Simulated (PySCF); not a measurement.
**LiAt: density, localisation and related maps**

```xyz
2

Li    0.0000    0.0000   -2.4076
At    0.0000    0.0000    0.0804
```

Core potentials replace the inner electrons of At.

Computed with PySCF, PBE0/def2-SVPD, non-relativistic Hamiltonian with scalar-relativistic core potentials where named, at a bond length of 2.488 Å.

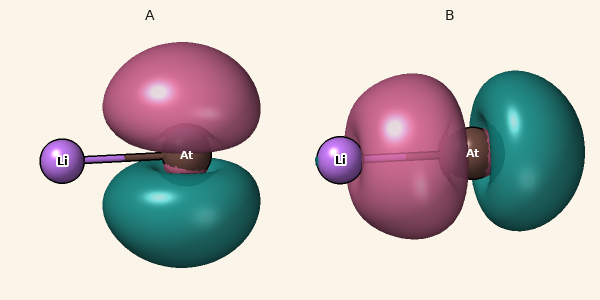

Figure 1. Two frontier orbitals, each drawn at the value that holds 80 % of its norm (teal and pink are the two phases), in no order; of a degenerate pair one member is drawn.

**Name the orbitals and rank them from lowest to highest energy.**

Orbital B: σ, occupied, −6.90 eV; mainly on At (90 %).
Orbital A: π, occupied, −6.05 eV; mainly on At (95 %).

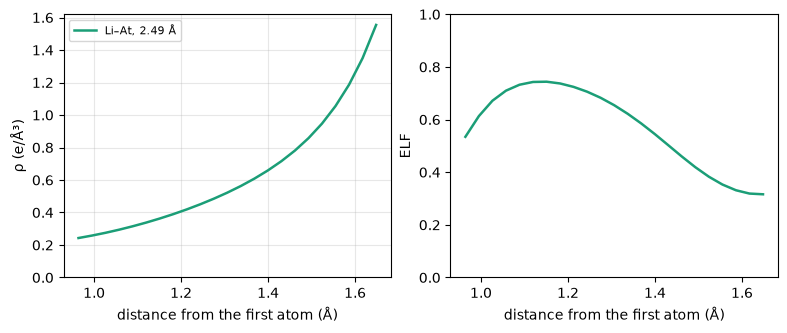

Figure 2. Electron density and electron localisation function along straight lines between neighbouring atoms. The curves leave out the atomic cores.

**What can be read from the curves?**

Li–At (2.49 Å): ρ at the midpoint is about 0.45 e/Å³; the ELF peaks at about 0.75 in the valence shell of At, 1.3 Å from its nucleus, and is about 0.70 at the midpoint.
